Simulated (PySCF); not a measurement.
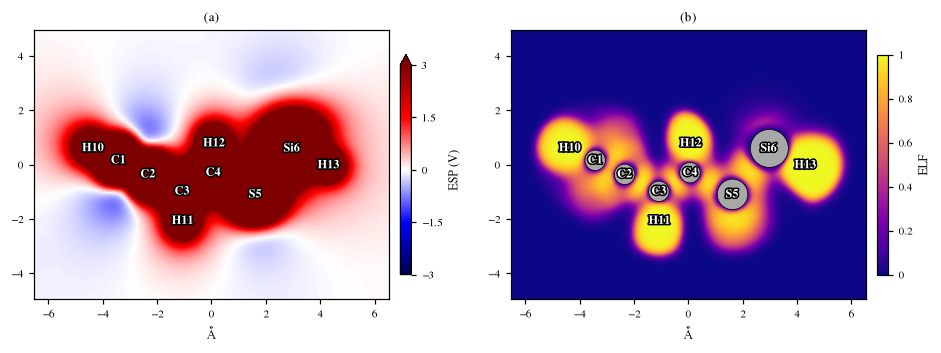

Figure. C₆H₅ClSSi. (a) molecular electrostatic potential; (b) electron localisation function on the plane of atoms S5, C4 and H12. Grey discs cover the atomic cores in the ELF map.

Geometry: GFN2-xTB.

All numbers below come from wB97X-D/def2-SVPD, SCF density, gas phase in PySCF 2.14.0.

```xyz
14

C     3.7975    0.7921    0.8209
C     2.9445    0.1939    0.2216
C     1.9641   -0.5200   -0.4891
C     0.6659   -0.2192   -0.4198
S    -0.5448   -1.1208   -1.3167
Si   -2.3550   -0.0318   -0.8256
Cl   -2.1587    1.9276   -1.2718
C    -2.6064   -0.1921    0.9976
C    -2.6945   -0.3051    2.1919
H     4.5421    1.3140    1.3436
H     2.3086   -1.3375   -1.1078
H     0.3014    0.5927    0.1901
H    -3.3760   -0.6935   -1.6126
H    -2.7894   -0.4008    3.2356
```

Interpret the plot.

The section cuts through C, S, Si and H sites.
C–C (1.20 Å): the ELF peaks at about 0.80 between the atoms; a short, multiple covalent bond.
C–S (1.76 Å): the ELF peaks at about 0.95 between the atoms: a covalent bond.
Si–S (2.17 Å): the ELF peaks at about 0.95 between the atoms: a covalent bond.
C–H (1.05 Å): the ELF climbs to about 1 towards the hydrogen, as it does in any bond to H: an ordinary covalent bond to hydrogen.
C–C (1.33 Å): the ELF peaks at about 0.95 between the atoms (a multiple bond).
The ELF also peaks beside S5, away from the bonds: lone-pair regions.
Outside the dense part of the molecule the potential is most negative (−0.8 V) near C1.

The TDDFT wB97X-D/def2-SVPD run behind this (14 atoms in its input) took 71 s of wall time on one thread of Arm Neoverse V2, with a peak memory of 1.1 GiB. The host was shared with other jobs.
